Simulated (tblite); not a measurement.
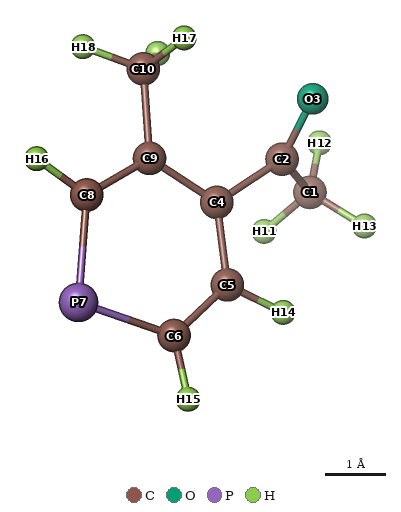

This is the input geometry for a relaxation of C₈H₉OP. A ball-and-stick model, seen from a free direction.

Theory: GFN2-xTB geometry optimisation, gas phase in tblite 0.8.0.

```xyz
19

C     2.5579   -0.4079    0.2963
C     1.2555   -0.7573   -0.4067
O     1.1571   -1.7835   -1.0695
C     0.1107    0.1862   -0.2663
C     0.3757    1.5326   -0.5511
C    -0.5624    2.5633   -0.5022
P    -2.2905    2.3270    0.0252
C    -2.2855    0.5067    0.2492
C    -1.1578   -0.3211    0.1252
C    -1.3666   -1.7973    0.3932
H     2.3762    0.3097    1.1039
H     2.9717   -1.3126    0.7428
H     3.2450    0.0183   -0.4172
H     1.3848    1.8085   -0.8910
H    -0.2642    3.5843   -0.7619
H    -3.2562    0.0732    0.5248
H    -1.3853   -2.3456   -0.5521
H    -2.3078   -1.9898    0.9122
H    -0.5682   -2.1852    1.0375
```

> What does the optimiser find from here?

O3 moves most after the best rigid fit: 0.45 Å. By element the largest moves are O 0.45 Å, H 0.43 Å, C 0.17 Å, P 0.15 Å. Some distances before and after: P7–C8 1.834 → 1.731 Å, C6–P7 1.822 → 1.734 Å, C8–C9 1.404 → 1.383 Å, C5–C6 1.395 → 1.375 Å. Bond angles that change, for instance: H12–C1–H13 110.9° → 107.8°, C5–C4–C9 124.6° → 121.5°, H17–C10–H19 110.1° → 107.0°. After 90 geometry steps the energy has fallen by 37.1 kJ/mol. Cost: 0.8 s on 1 thread of Intel(R) Xeon(R) Platinum 8488C (shared host).

Step by step:

| step | E − E(0), kJ/mol |
| --- | --- |
| 0 | 0.00 |
| 1 | -18.62 |
| 2 | -25.48 |
| 3 | -29.59 |
| 4 | -31.95 |
| 5 | -33.31 |
| 6 | -34.08 |
| 7 | -34.43 |
| 8 | -34.64 |
| 9 | -34.78 |
| 10 | -34.90 |
| 14 | -35.22 |
| 18 | -35.39 |
| 23 | -35.53 |
| 27 | -35.61 |
| 31 | -35.72 |
| 35 | -36.13 |
| 39 | -36.41 |
| 44 | -36.71 |
| 48 | -36.80 |
| 52 | -36.85 |
| 56 | -36.90 |
| 61 | -36.92 |
| 65 | -36.94 |
| 69 | -36.96 |
| 73 | -36.98 |
| 77 | -37.01 |
| 82 | -37.04 |
| 86 | -37.07 |
| 90 | -37.08 |

The structure at the end:

```xyz
19

C     2.6002   -0.3196    0.1824
C     1.2462   -0.8332   -0.2603
O     1.1153   -1.9683   -0.6603
C     0.1162    0.1303   -0.1781
C     0.3819    1.4794   -0.4253
C    -0.5607    2.4802   -0.4354
P    -2.2479    2.2579   -0.1049
C    -2.2572    0.5496    0.1729
C    -1.1852   -0.3226    0.1078
C    -1.4490   -1.7730    0.3728
H     2.5154    0.3457    1.0375
H     3.2316   -1.1695    0.4307
H     3.0727    0.2171   -0.6391
H     1.4009    1.7594   -0.6562
H    -0.2353    3.4879   -0.6617
H    -3.2259    0.1270    0.4138
H    -1.3361   -2.3430   -0.5475
H    -2.4568   -1.9179    0.7548
H    -0.7361   -2.1779    1.0883
```

The end point in the same view:

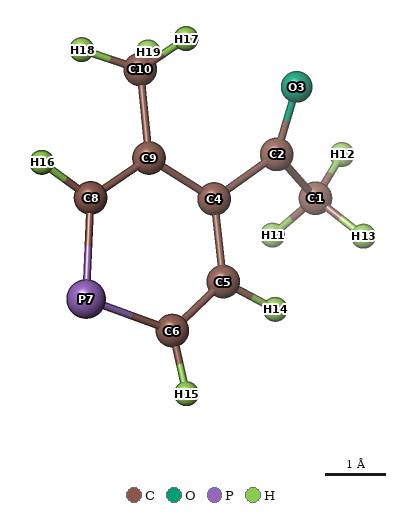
